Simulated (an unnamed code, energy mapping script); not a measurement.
# Spin model of CaCoO2 in a distorted infinite layer structure from collinear orders

Wanted: the magnetic order of CaCoO2 in a distorted infinite layer structure, its couplings and an estimate of its ordering temperature, by PBEsol+U (3.32 eV).

Method: PBEsol with U = 3.32 eV on Co d, ortho-atomic projectors; plane waves, U on orthogonalised atomic orbitals unless named otherwise, collinear spin, no spin–orbit coupling, in the unnamed code.

### 1. Set-up

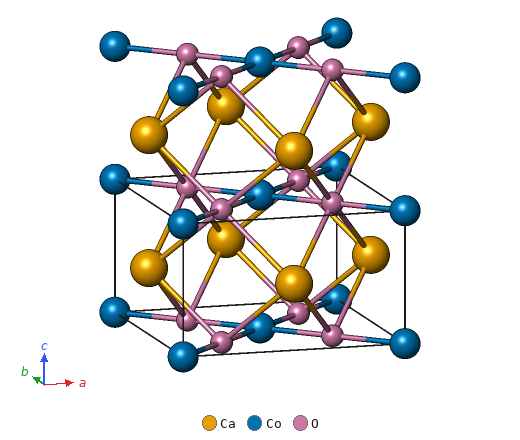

The cell as given, slightly off an axis (calcium orange, cobalt blue, oxygen pink). 1×1×2 cells are drawn. This picture shows the conventional cell, with its axes. Some periodic images of atoms are drawn too.

This cell was built for the study (infinite layer prototype, lattice guessed from radii), not taken from an experiment; the compound need not form in this structure.

The cell was relaxed beforehand in the unnamed code under PBEsol with U = 3.15 eV on Co d, ortho-atomic projectors, from parallel moments.

A Hubbard U penalises fractional filling of the shell. It raises the cost of virtual hops to the neighbours, so couplings that rest on such hops usually weaken.

### 2. Probe run

One run in the crystal's own cell, under PBE with U = 3.68 eV on Co d, ortho-atomic projectors, shows which elements keep a moment. Transition or f elements with 0.3 μB or more enter the spin model; moments induced on other atoms do not.

Contents of input.yaml:

```yaml
crystal:
  lattice:
    - [3.847723669, -0.035840926, 0.0]
    - [-0.035840923, 3.847723669, 1.0e-09]
    - [0.0, -1.0e-09, 3.154665127]
  atoms:
    - { symbol: Ca, position: [0.5, 0.5, 0.5] }
    - { symbol: Co, position: [0.0, 0.0, 0.0], spin: 3.0 }
    - { symbol: O, position: [0.5, 0.0, 0.0] }
    - { symbol: O, position: [0.0, 0.5, 0.0] }
magnetization:
  spin_polarized: true
kpoints:
  mp_grid: { grid: [7, 7, 8] }
hamiltonian:
  xc: pbe
  hubbard:
    sites: [{ species: Co, l: d, u_eff: 3.68 }]
    projectors: ortho-atomic
scf:
  occupations: { method: fermi_dirac, width: 0.05 }
output:
  eigenvalues: true
```

Started as:

```
dft run input.yaml --threads 4 --pin off --max-ram 8192MiB --backend cpu --events-out ev --progress --plain --runs-dir out
```

Numbers of over 12 decimals in the logs are rounded to 6 here.

What it wrote:

```text
Engine: dft, aarch64-unknown-linux-gnu
Pseudopotentials: kind: paw
Pseudopotential: Ca, paw, valence charge 10, recommended cutoff 420 eV (normal), Ca.paw
Pseudopotential: Co, paw, valence charge 17, recommended cutoff 420 eV (normal), Co.paw
Pseudopotential: O, paw, valence charge 6, recommended cutoff 420 eV (normal), O.paw
Functional definition: PBE
  parameter kappa = 0.804
  parameter beta = 0.066725
  exchange = pbe_x(kappa = kappa, mu = beta*pi^2/3)
  correlation = pbe_c(beta = beta)
Crystal: 4 atoms, lattice volume = 46.701 Å³
Basis set: ecut = 420 eV, 919 PW (Γ)
Bands: 26, of which v1, the nominal top of the filled ones, is band 20 counted from 1 (19 counted from 0)
Symmetry: 8 space group operations
Space group: Cmmm (ITA 65), of the structure as read, at distance tolerance 3.6e-5 Å
Magnetic group: BNS 65.481 (UNI 579), of the structure as read, at distance tolerance 3.6e-5 Å
k-points: 80 of 392
Non-local potential: Ca, projectors of the file, l = 0: 3, l = 1: 2, l = 2: 2
Non-local potential: Co, projectors of the file, l = 0: 3, l = 1: 2, l = 2: 3, l = 3: 1
Non-local potential: O, projectors of the file, l = 0: 2, l = 1: 2, l = 2: 1
PAW form: soft (Blöchl's): semilocal exchange-correlation on the pseudo side does not see the compensation charge
PAW one-centre angular grid: Ca, 110 points (default); XC on 64 Gauss nodes
PAW one-centre angular grid: Co, 590 points (default); XC on 64 Gauss nodes
PAW one-centre angular grid: O, 110 points (default); XC on 64 Gauss nodes
Initial density: superposition of atomic densities (chi_scale 0.1, normalization cell, long waves kept (reshape's long-wave potential 0.00 eV rms))
Starting moments: Σ|m| = 3 μB on 1 of 4 sites
Initial wavefunctions: pseudopotential atomic-orbital guess
Functional: x = pbe(κ = 0.804, μ = 0.219515), c = pbe(β = 0.066725)
SCF iter   1: F=—  HF=-8079.079204 eV  |F-HF|=—  |Δ(HF+E_count)|=         —  Δρ=1.42e-1 (↑4.92e-2 ↓1.42e-1)  dr2=1.17e1  dr2_m=1.38e0  M=2.321 μB ∫|m|=2.385 μB  β_m=0.30  ethr=3.10e-3  ⟨swp⟩=8.1  Hψ=21751  notcnv=0
preconditioner: auto → Kerker (q_TF=auto, 2.648 Å⁻¹)  [metal: Δε(μ)=0.013 eV  Ē_g=13.271 eV  σ=0.050 eV  W_gap=0.07  n_scr=18 (ndim 8)  ℏωp=29.3 eV  f_vac=0.000  D(μ)=2.68/eV (n_scr^D=26)]
spin=Collinear: Kerker preconditioning applied to the charge; magnetization (m = ρ↑ − ρ↓) channel mixes plain (no charge-response kernel on spin).
SCF iter   2: F=—  HF=-8077.902670 eV  |F-HF|=—  |Δ(HF+E_count)|=    1.18e0  Δρ=4.31e-2 (↑2.70e-2 ↓4.31e-2)  dr2=1.14e0  dr2_m=1.45e-1  M=2.506 μB ∫|m|=2.699 μB  β_m=0.30  ethr=3.10e-3  ⟨swp⟩=2.8  Hψ=9620  notcnv=0  defer=188
[...]
SCF 1 converged in 24 iterations: F = -8078.576294 eV  dr2 = 4.95e-8
[...]
Symmetry: 4 space group operations
k-points: 116 of 392
[...]
Starting moments: Σ|m| = 3 μB on 1 of 4 sites; this step starts from the density that it was given
[...]
spin=Collinear: Resta preconditioning applied to the charge; magnetization (m = ρ↑ − ρ↓) channel mixes plain (no charge-response kernel on spin).
[...]
spin=Collinear: Kerker preconditioning applied to the charge; magnetization (m = ρ↑ − ρ↓) channel mixes plain (no charge-response kernel on spin).
[...]
SCF 2 converged in 4 iterations: F = -8078.576294 eV  dr2 = 3.73e-8
an SCF along what the orbitals of the run's state read of its open shells (or to have them read: on a GPU, or by another smearing), with 4 of the crystal's symmetry operations given up (116 k-points in place of 80), reached no lower state that the run goes on to. This is no proof of a minimum
the search or the solves at the SCF's close seem to have found levels that the self-consistency loop had missed (the run counts 2). By its estimate they hold under 1e-12 electrons; where the run keeps them, the occupations were computed again with them
SCF converged after 24 iterations
Magnetization: 2.8359 μB (20.9179 up, 18.0821 down)
Absolute magnetization: 2.8916 μB (∫|ρ↑−ρ↓|, with the PAW one-centre terms)
Spin contamination: 0.0300 ħ² per cell (⟨S²⟩ above its minimum at these occupations)
Per-site moments (μB) at R_I (Å): [(-0.00358609, 1.026250), (2.357716, 0.793627), (0.124094, 0.793627), (0.124094, 0.793627)]
Free energy (F): -8078.576294 eV
Harris-Foulkes:  -8078.576294 eV  (|F-HF|=3.68e-8)
Internal energy: -8078.573831 eV  (E = F + TS)
E sigma→0 (E₀):  -8078.575063 eV
Entropy (-TS):   -0.002464 eV (-0.616 meV/atom)
Fermi energy:    12.052907 eV
--- Per-component energies (eV) ---
  E_band       = -452.111326
  E_kinetic    = 1078.332691
  E_local      = -4891.918314  (includes V_loc(G=0)·N_el)
  E_nonlocal   = 621.115976
  E_hartree    = 1970.587258
  E_xc         = -443.609357
  E_vxc        = -564.416216  (∫ρ·V_xc dr)
  E_hubbard    = 1.056053  (on-site DFT+U / exact-exchange correction)
  E_vhub       = -11.408290  (the Hubbard potential's part of the band-sum identity)
  E_paw        = -2691.140438  (= ΣΔE_a)
  E_vpaw       = -625.011587  (= ΣTr[D̂ρ^β])
  E_aug_tail   = 0.005078  (compensation charges beyond the density's cutoff)
  E_ewald      = -3723.002779
  E_smearing   = -0.002464  (= −TS)
  E_closure    = -0.000000  (closes the sum)
  Σ components = -8078.576294   (vs F -8078.576294, Δ=0.00e0)
--- Band table (eV; the first three rows and the last of 160) ---
  k-point 0 ↑: bands = [... 16 lower, 7.1779, 8.4889, 9.1432, 9.3222, 9.3281, 12.7561, 14.9801, 16.4940, ... 2 higher]
  k-point 1 ↑: bands = [... 16 lower, 7.1782, 8.1682, 8.9952, 9.0806, 9.2725, 13.1649, 15.3858, 16.8776, ... 2 higher]
  k-point 2 ↑: bands = [... 16 lower, 7.1796, 7.7227, 8.3097, 8.9572, 9.1631, 14.0774, 16.5104, 17.0938, ... 2 higher]
  k-point 79 ↓: bands = [... 16 lower, 10.2468, 10.3831, 12.0109, 13.4928, 13.7977, 15.8144, 16.9733, 16.9821, ... 2 higher]
Occupation matrices written to <dir>
```

The job ended after 17 s (4 threads of Arm Neoverse V2, shared host; peak memory 0.98 GiB).

Spin moment in the sphere by atom:

```
atom  spin moment in the sphere (μB)
 Ca1                            0.00
 Co2                            2.36
  O3                            0.12
  O4                            0.12
```

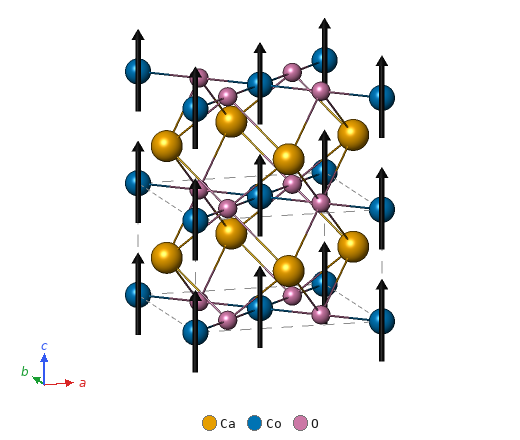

Spin moment in the sphere as arrows, the longest 2.36 μB. Up and down stand for the sign. Arrows give size and sign along the axis of quantisation, drawn up and down the page. 1×1×2 conventional cells are drawn. Some periodic images of atoms are drawn too.

The run ends ferromagnetic; Co carries the moments.

### 3. Seed run in the crystal's own cell

A corrected shell can settle in several orbital fillings. One parallel run, with an occupation width a fifth wider than the orders use, therefore is to supply the occupation matrices. All orders start from them.

The cell differs from that of the last finished run.

Contents of input.yaml:

```yaml
crystal:
  lattice:
    - [3.8478905916, 0.0, 0.0]
    - [0.0, 3.8478905916, 0.0]
    - [0.0, 0.0, 3.154665127]
  atoms:
    - { symbol: Ca, position: [0.5, 0.5, 0.5] }
    - { symbol: Co, position: [0.0, 0.0, 0.0], spin: 3.0 }
    - { symbol: O, position: [0.5, 0.0, 0.0] }
    - { symbol: O, position: [0.0, 0.5, 0.0] }
magnetization:
  spin_polarized: true
kpoints:
  mp_grid: { grid: [9, 9, 11] }
hamiltonian:
  xc: pbesol
  hubbard:
    sites: [{ species: Co, l: d, u_eff: 3.32 }]
    projectors: ortho-atomic
scf:
  occupations: { method: fermi_dirac, width: 0.06 }
output:
  eigenvalues: true
```

What it wrote:

```text
[...]
Crystal: 4 atoms, lattice volume = 46.709 Å³
Basis set: ecut = 420 eV, 915 PW (Γ)
Bands: 26, of which v1, the nominal top of the filled ones, is band 20 counted from 1 (19 counted from 0)
Symmetry: 16 space group operations
[...]
k-points: 90 of 891
[...]
Starting moments: Σ|m| = 3 μB on 1 of 4 sites
[...]
SCF iter   1: F=—  HF=-8010.204025 eV  |F-HF|=—  |Δ(HF+E_count)|=         —  Δρ=1.54e-1 (↑5.53e-2 ↓1.54e-1)  dr2=1.38e1  dr2_m=1.80e0  M=2.120 μB ∫|m|=2.207 μB  β_m=0.30  ethr=3.10e-3  ⟨swp⟩=8.0  Hψ=24504  notcnv=0
[...]
SCF iter  16: F=—  HF=-8008.925080 eV  |F-HF|=—  |Δ(HF+E_count)|=   2.42e-3  Δρ=5.30e-3 (↑2.78e-3 ↓5.30e-3)  dr2=3.65e-3  dr2_m=4.01e-3  M=2.385 μB ∫|m|=2.578 μB  β_m=0.30  ethr=6.85e-6  ⟨swp⟩=1.5  Hψ=5834  notcnv=0  defer=188
[...]
spin-set hold released at iteration 16 (site moments' squared step at or under half its running peak, from the soft ceiling on): the magnetisation degrees of freedom join the quasi-Newton model from the next iteration; the mixer history was flushed
SCF iter  17: F=—  HF=-8008.928817 eV  |F-HF|=—  |Δ(HF+E_count)|=   3.74e-3  Δρ=4.34e-3 (↑2.50e-3 ↓4.34e-3)  dr2=1.89e-3  dr2_m=2.90e-3  M=2.379 μB ∫|m|=2.571 μB  β_m=0.65  ethr=6.85e-6  ⟨swp⟩=1.4  Hψ=4716  notcnv=0  defer=188
[...]
SCF iter  35: F=-8008.917341 eV  HF=-8008.917341 eV  |F-HF|=2.86e-8  |Δ(HF+E_count)|=   1.11e-7  Δρ=9.80e-6 (↑3.78e-6 ↓9.80e-6)  dr2=6.20e-8  dr2_m=4.67e-9  M=2.440 μB ∫|m|=2.610 μB  ethr=1.02e-10  ⟨swp⟩=1.0  Hψ=13474  notcnv=0
SCF 1 converged in 35 iterations: F = -8008.917341 eV  dr2 = 6.20e-8
[...]
Symmetry: 8 space group operations
k-points: 150 of 891
[...]
SCF 2 converged in 9 iterations: F = -8009.066308 eV  dr2 = 2.59e-9
[...]
SCF 3 converged in 8 iterations: F = -8009.208626 eV  dr2 = 2.29e-9
[...]
SCF 4 converged in 7 iterations: F = -8009.050534 eV  dr2 = 1.38e-9
[...]
eigensolver tolerance schedule: the retry pair's looser diagonalisation over-reported the residual by 411297.80 of it (diagonalisation noise at an unbounded share of the residual, at the tolerance the schedule requests for it); recorded, not acted on — ethr = c·dr2/N_el stays at c = 1.0e-1
[...]
SCF 5 converged in 3 iterations: F = -8009.208626 eV  dr2 = 1.48e-9
[...]
an SCF towards the filling of the open d shells in which the orbitals that avoid the neighbouring atoms hold both spins ahead of the others, with 8 of the crystal's symmetry operations given up (150 k-points in place of 90), reached no lower state that the run goes on to. This is no proof of a minimum
Symmetry: 4 space group operations
k-points: 250 of 891
[...]
SCF converged after 3 iterations
Magnetization: 2.6196 μB (20.8098 up, 18.1902 down)
Absolute magnetization: 2.6869 μB (∫|ρ↑−ρ↓|, with the PAW one-centre terms)
[...]
Per-site moments (μB) at R_I (Å): [(-0.00323684, 1.026250), (2.214687, 0.793627), (0.101236, 0.793627), (0.101236, 0.793627)]
Free energy (F): -8009.208626 eV
[...]
Internal energy: -8009.200402 eV  (E = F + TS)
E sigma→0 (E₀):  -8009.204514 eV
Entropy (-TS):   -0.008224 eV (-2.056 meV/atom)
Fermi energy:    11.705670 eV
[...]
--- Band table (eV; the first three rows and the last of 300) ---
  k-point 0 ↑: bands = [... 16 lower, 7.5211, 8.2561, 8.9855, 9.0032, 9.0855, 12.5985, 14.6896, 16.2834, ... 2 higher]
  k-point 1 ↑: bands = [... 16 lower, 7.5211, 8.1062, 8.9031, 8.9531, 8.9696, 12.8197, 14.9096, 16.4986, ... 2 higher]
  k-point 2 ↑: bands = [... 16 lower, 7.5205, 7.8495, 8.4575, 8.8765, 8.8906, 13.3750, 15.5435, 16.8567, ... 2 higher]
  k-point 149 ↓: bands = [... 16 lower, 10.2168, 10.4714, 12.0736, 12.8944, 13.2024, 15.6222, 16.7093, 16.7484, ... 2 higher]
Occupation matrices written to <dir>
```

Elapsed: 2.5 min, on 4 threads; peak memory 1.7 GiB; 9.7 min of CPU time.

This step gave:

- final state: ferromagnetic
- electrons in the corrected shells: 7.412 e
- largest moment: 2.215 μB

### 4. Parallel start in cell A (8 atoms)

Each cell gets its own parallel run on the same mesh, so that most of the mesh error cancels in the differences.

Contents of input.yaml:

```yaml
crystal:
  lattice:
    - [-3.8478905916, 0.0, -3.154665127]
    - [0.0, -3.8478905916, 3.154665127]
    - [0.0, 3.8478905916, 3.154665127]
  atoms:
    - { symbol: Ca, position: [0.5, 0.75, 0.25] }
    - { symbol: Ca, position: [0.5, 0.25, 0.75] }
    - { symbol: Co, position: [0.0, 0.0, 0.0], spin: 3.0 }
    - { symbol: Co, position: [0.0, 0.5, 0.5], spin: 3.0 }
    - { symbol: O, position: [0.5, 0.75, 0.75] }
    - { symbol: O, position: [0.5, 0.25, 0.25] }
    - { symbol: O, position: [0.0, 0.75, 0.25] }
    - { symbol: O, position: [0.0, 0.25, 0.75] }
magnetization:
  spin_polarized: true
kpoints:
  mp_grid: { grid: [9, 9, 9] }
hamiltonian:
  xc: pbesol
  hubbard:
    sites:
      - { species: Co, l: d, u_eff: 3.32 }
      - { site: 2, l: d, u_eff: 3.32, starting_ns: [{ spin: up, occupation_matrix: co2_major }, { spin: down, occupation_matrix: co2_minor }] }
      - { site: 3, l: d, u_eff: 3.32, starting_ns: [{ spin: up, occupation_matrix: co2_major }, { spin: down, occupation_matrix: co2_minor }] }
    projectors: ortho-atomic
    occupation_matrices:
      co2_major:
        matrix:
          - [0.954, 0.0, 0.0, 0.0, 0.002]
          - [0.0, 0.996, 0.001, 0.0, 0.0]
          - [0.0, 0.001, 0.996, 0.0, 0.0]
          - [0.0, 0.0, 0.0, 0.929, 0.0]
          - [0.002, 0.0, 0.0, 0.0, 0.997]
      co2_minor:
        matrix:
          - [0.745, 0.0, 0.0, 0.0, -0.284]
          - [0.0, 0.537, -0.442, 0.0, 0.0]
          - [0.0, -0.442, 0.537, 0.0, 0.0]
          - [0.0, 0.0, 0.0, 0.262, 0.0]
          - [-0.284, 0.0, 0.0, 0.0, 0.459]
scf:
  occupations: { method: fermi_dirac, width: 0.05 }
output:
  eigenvalues: true
  write_density: true
  write_potential: true
  elf: true
  volumetric_format: npy
```

What it wrote:

```text
Warning: crystal.symmetry: narrowed to the stabiliser of the occupation matrices — unitary ops 32 → 16; lowered by the specified shells (site 2, l: d), (site 3, l: d); largest admitted image defect 8.9e-16, smallest excluded 8.8e-1 — at a splitting's scale: the group the occupation matrices' own texture admits
[...]
Crystal: 8 atoms, lattice volume = 93.418 Å³
Basis set: ecut = 420 eV, 1811 PW (Γ)
Bands: 51, of which v1, the nominal top of the filled ones, is band 39 counted from 1 (38 counted from 0)
Symmetry: 16 space group operations
k-points: 125 of 729
[...]
Starting moments: Σ|m| = 6 μB on 2 of 8 sites
[...]
SCF iter   1: F=—  HF=-16021.251920 eV  |F-HF|=—  |Δ(HF+E_count)|=         —  Δρ=1.39e-1 (↑5.45e-2 ↓1.39e-1)  dr2=2.21e1  dr2_m=2.91e0  M=4.296 μB ∫|m|=4.393 μB  β_m=0.30  ethr=3.10e-3  ⟨swp⟩=8.8  Hψ=57181  notcnv=0  defer=37
[...]
SCF iter  11: F=—  HF=-16018.406221 eV  |F-HF|=—  |Δ(HF+E_count)|=   1.29e-3  Δρ=2.16e-4 (↑1.49e-4 ↓2.16e-4)  dr2=7.64e-5  dr2_m=5.59e-6  M=5.204 μB ∫|m|=5.341 μB  β_m=0.30  ethr=3.07e-7  ⟨swp⟩=2.0  Hψ=21514  notcnv=0  defer=1023
[...]
spin-set hold released at iteration 11 (settled: charge residual and site-moment steps within their bounds): the magnetisation degrees of freedom join the quasi-Newton model from the next iteration; the mixer history was flushed
SCF iter  12: F=—  HF=-16018.406789 eV  |F-HF|=—  |Δ(HF+E_count)|=   5.67e-4  Δρ=2.51e-4 (↑1.35e-4 ↓2.51e-4)  dr2=7.32e-5  dr2_m=1.29e-5  M=5.208 μB ∫|m|=5.344 μB  β_m=0.65  ethr=9.79e-8  ⟨swp⟩=2.0  Hψ=20333  notcnv=0  defer=1023
[...]
SCF iter  21: F=-16018.407557 eV  HF=-16018.407557 eV  |F-HF|=5.49e-9  |Δ(HF+E_count)|=   1.75e-8  Δρ=1.61e-6 (↑9.81e-7 ↓1.61e-6)  dr2=7.67e-9  dr2_m=1.29e-10  M=5.235 μB ∫|m|=5.369 μB  ethr=3.37e-11  ⟨swp⟩=1.0  Hψ=33262  notcnv=0
SCF 1 converged in 21 iterations: F = -16018.407557 eV  dr2 = 7.67e-9
[...]
SCF converged after 21 iterations
an eigenvalue changed by more than its tolerance at an iteration that met the thresholds in force, so the SCF went on 1 time: the last check found none over its tolerance
Magnetization: 5.2349 μB (41.6174 up, 36.3826 down)
Absolute magnetization: 5.3686 μB (∫|ρ↑−ρ↓|, with the PAW one-centre terms)
[...]
Per-site moments (μB) at R_I (Å): [(-0.00319082, 1.026250), (-0.00319082, 1.026250), (2.213251, 0.793627), (2.213251, 0.793627), (0.101013, 0.793627), (0.101013, 0.793627), (0.101013, 0.793627), (0.101013, 0.793627)]
Free energy (F): -16018.407557 eV
[...]
Internal energy: -16018.393729 eV  (E = F + TS)
E sigma→0 (E₀):  -16018.400643 eV
Entropy (-TS):   -0.013829 eV (-1.729 meV/atom)
Fermi energy:    11.701599 eV
[...]
--- Specified on-site occupations, and those of the state reported ---
  electrons in the specified blocks: 14.8240 specified, 14.8239 found
  site 2 (l=d) ↓: largest change of an orbital's occupation 0.0015; electrons 2.5400 specified, 2.5409 found; spectral distance 0.0015
[...]
site 2 (l=d) ↑: largest change of an orbital's occupation 0.0010; electrons 4.8720 specified, 4.8710 found; spectral distance 0.0012
[...]
--- Band table (eV; the first three rows and the last of 250) ---
  k-point 0 ↑: bands = [... 35 lower, 8.9873, 9.0035, 9.0857, 9.1601, 9.5117, 9.6876, 11.6895, 12.5983, ... 8 higher]
  k-point 1 ↑: bands = [... 35 lower, 8.9564, 9.0243, 9.1063, 9.1112, 9.4016, 9.5836, 12.0507, 12.7141, ... 8 higher]
  k-point 2 ↑: bands = [... 35 lower, 8.8577, 8.9034, 8.9351, 9.2533, 9.3355, 9.4359, 12.3608, 12.8784, ... 8 higher]
  k-point 124 ↓: bands = [... 35 lower, 10.7360, 11.7768, 11.9522, 12.1693, 12.4732, 13.4210, 15.5501, 15.7237, ... 8 higher]
Occupation matrices written to <dir>
```

Run time: 51 s. Hardware: 4 threads; peak memory 1.1 GiB; 3.2 min of CPU time.

Spin moment in the sphere by atom:

| atom | spin moment in the sphere (μB) |
| --- | --- |
| Ca1 | 0.00 |
| Ca2 | 0.00 |
| Co3 | 2.21 |
| Co4 | 2.21 |
| O5 | 0.10 |
| O6 | 0.10 |
| O7 | 0.10 |
| O8 | 0.10 |

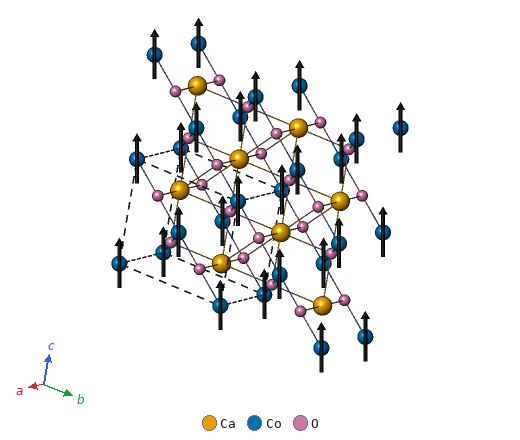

Spin moment in the sphere as arrows, the longest 2.21 μB. Up and down stand for the sign. Arrows give size and sign along the axis of quantisation, drawn up and down the page. Bonds to atoms that aren't drawn are left out. 1×2×2 cells are drawn. Some periodic images of atoms are drawn too.

The run ends ferromagnetic.

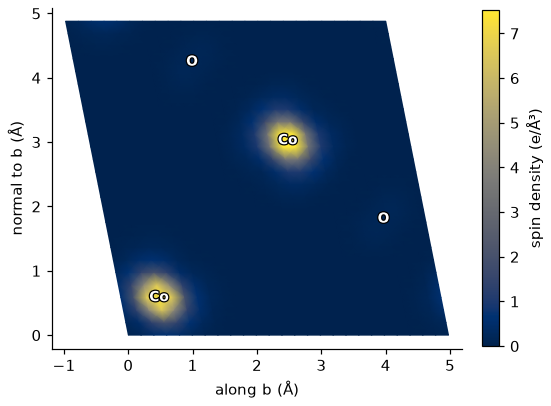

Spin density in the bc plane at fractional x = 0.000, with atoms of Co and O within 0.2 Å of it. The map starts off the cell's origin, so that atoms lie inside it.

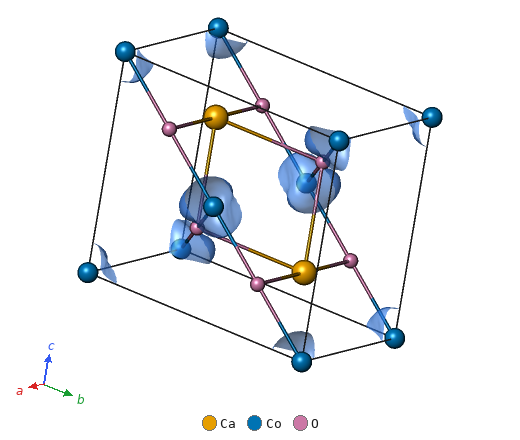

Surface of spin density = 0.44 e/Å³, which holds about 70 % of the integral of its size. Bonds to atoms that aren't drawn are left out.

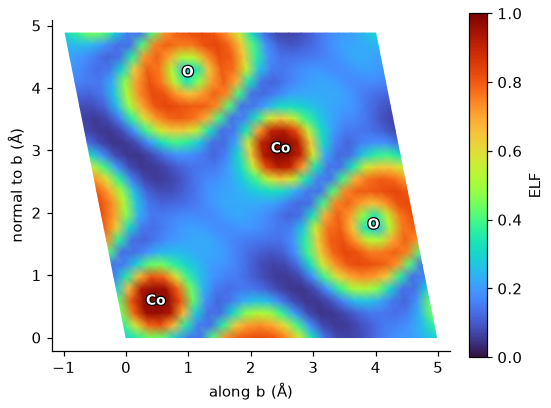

ELF in the bc plane at fractional x = 0.000, with atoms of Co and O within 0.2 Å of it. It is the smooth field of the valence electrons, not physical close to the nuclei. The map starts off the cell's origin, so that atoms lie inside it.

(Continued in part 2 of 3.)

[Logs and program files are shortened in this print: banners, set-up blocks, solver, clock and traceback lines can be left out without a mark of their own.]

[Logs are printed without paths, hosts, clocks, repeated set-up lines and the standing remarks that a program may print on its own settings, such as how far it seeks lower states.]

[Hosts, paths, dates, database ids (printed as entryN), source tags and the programs' standing remarks are cut or masked in the printed files.]

[Where a cell is said to come from a database of computed structures, the database is the Materials Project.]
